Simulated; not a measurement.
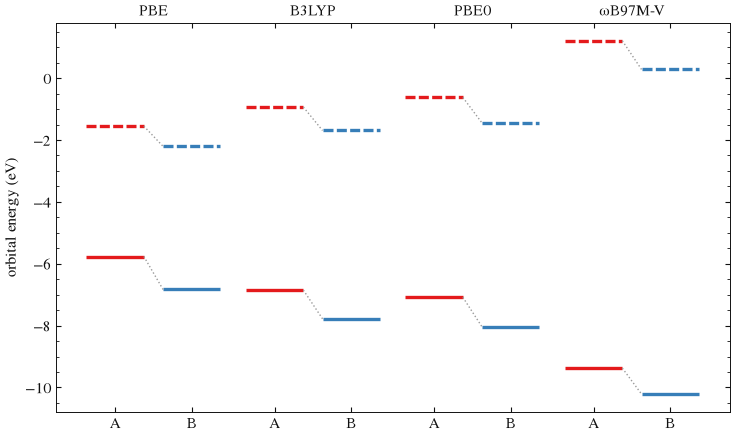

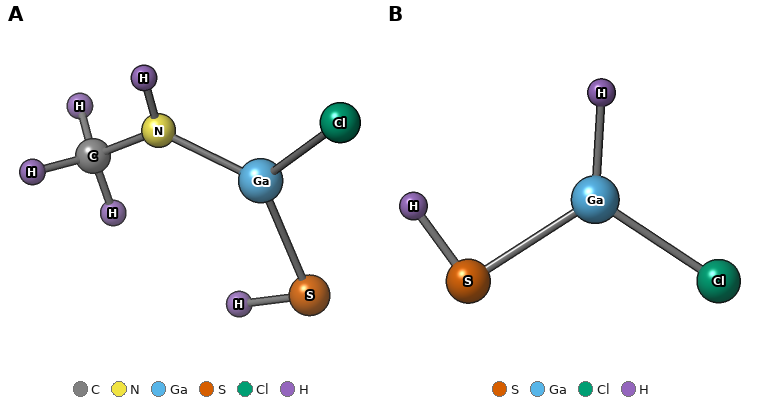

One change: A, CH₅ClGaNS (SMILES C[NH][Ga]([SH])[Cl]), becomes B, GaH₂SCl (SMILES [SH][GaH][Cl]). CH₄N (bound through N) on Ga is replaced by H. HOMO (solid) and LUMO (dashed) computed in def2-TZVPP at PBE0-D4/def2-TZVP geometries, both minima by their frequencies, gas phase. Empty levels above zero depend strongly on the basis.

Question: What does the change do to HOMO and LUMO?

Answer: PBE: the HOMO falls by 1.07 eV, the LUMO falls by 0.65 eV, and the separation goes from 4.21 to 4.63 eV. B3LYP: the HOMO falls by 0.93 eV, the LUMO falls by 0.76 eV, and the separation goes from 5.92 to 6.09 eV. PBE0: the HOMO falls by 0.96 eV, the LUMO falls by 0.83 eV, and the separation goes from 6.46 to 6.59 eV. ωB97M-V: the HOMO falls by 0.84 eV, the LUMO falls by 0.93 eV, and the separation goes from 10.58 to 10.50 eV.

Question: Do the functionals agree on the effect?

Answer: They agree on the direction for both levels; the HOMO shift lies between −1.07 and −0.84 eV and the LUMO shift between −0.93 and −0.65 eV, while the separations themselves differ by up to 6.4 eV between functionals.

Caveats: one conformer of each flexible molecule.
